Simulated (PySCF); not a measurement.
C$_{5}$H$_{7}$ClOSi (SMILES C#CCC(=O)[SiH2]CCl)

```xyz
15

C    -3.0232    0.7930    0.0950
C    -2.3173   -0.1148   -0.2368
C    -1.4723   -1.2010   -0.6753
C    -0.0453   -0.7444   -0.9196
O     0.5922   -1.1514   -1.8615
Si    0.7147    0.4918    0.3529
C     2.5953    0.4158    0.0492
Cl    3.4188    1.5384    1.1690
H    -3.6534    1.5769    0.3917
H    -1.8805   -1.6655   -1.5775
H    -1.4227   -1.9596    0.1132
H     0.2109    1.8367    0.0884
H     0.3907    0.0398    1.7063
H     3.0197   -0.5699    0.2307
H     2.8680    0.7221   -0.9590
```

Geometry: GFN2-xTB.

All numbers below come from PySCF, B3LYP/def2-SVPD, SCF density, gas phase.

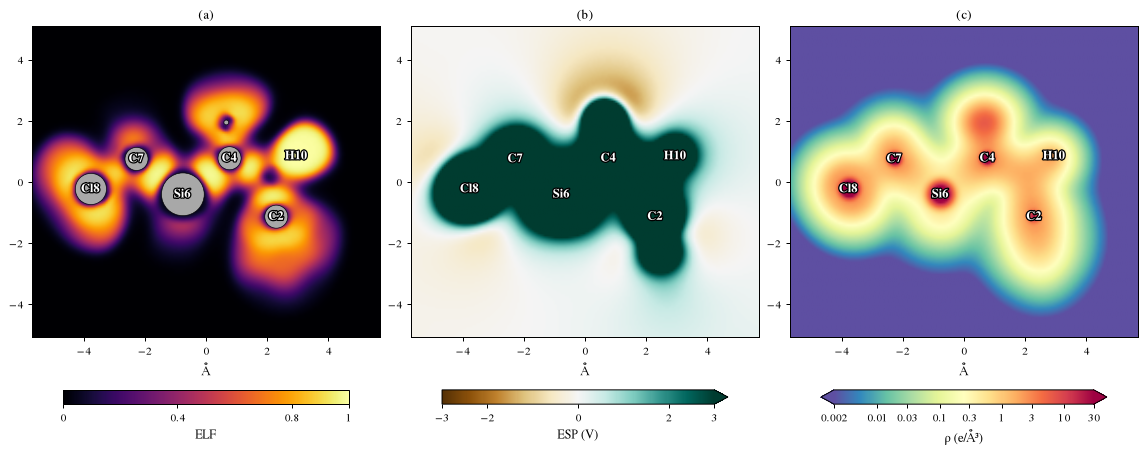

Figure 1. (a) ELF; (b) molecular electrostatic potential; (c) total electron density on the plane of atoms C4, Si6 and C7. Grey discs cover the atomic cores in the ELF map.

### Read the bonding off the picture.

The section cuts through C, Si, Cl and H sites.
C–Cl (1.79 Å): ρ is about 1.3 e/Å³ halfway; the ELF peaks at about 0.90 between the atoms; localised, covalent bonding.
C–Si (1.91 Å): ρ is about 0.94 e/Å³ halfway; the ELF peaks at about 1 between the atoms: a covalent bond.
The ELF also peaks beside Cl8 and O5, away from the bonds: lone-pair regions.
In this plane, outside the dense part of the molecule, the potential is most negative (−1.5 V) near O5, which lies off the plane.

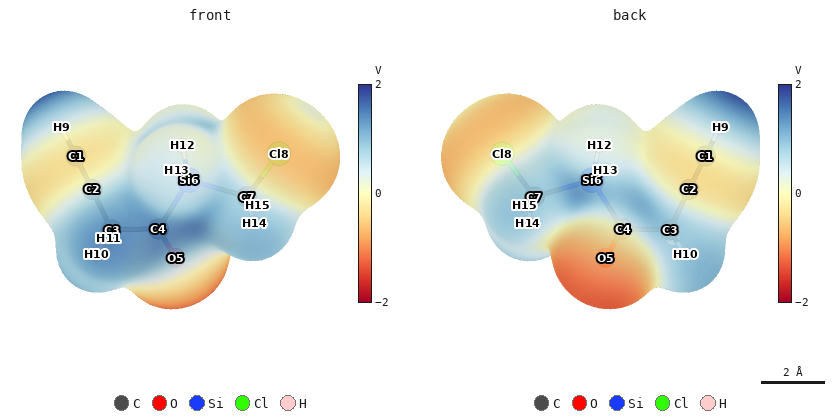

Figure 2. The molecular electrostatic potential painted on the density surface at 0.002 e/bohr³, seen from the front and from behind; red is negative and blue positive.

### Where is the surface potential most negative and most positive?

The most negative region (about −1.3 V) lies over O5, the most positive (about +1.7 V) over H9. Cl8 shows a σ-hole: about +0.2 V at the tip opposite its bond, against about −0.5 V on its flanks. O5 is a likely acceptor of a hydrogen bond.

Time and hardware: the TDDFT B3LYP/def2-SVPD run behind this (15 atoms in its input) took 94 s on one thread of Arm Neoverse N1, with a peak memory of 0.92 GiB. The host was shared with other jobs, which can slow a run.
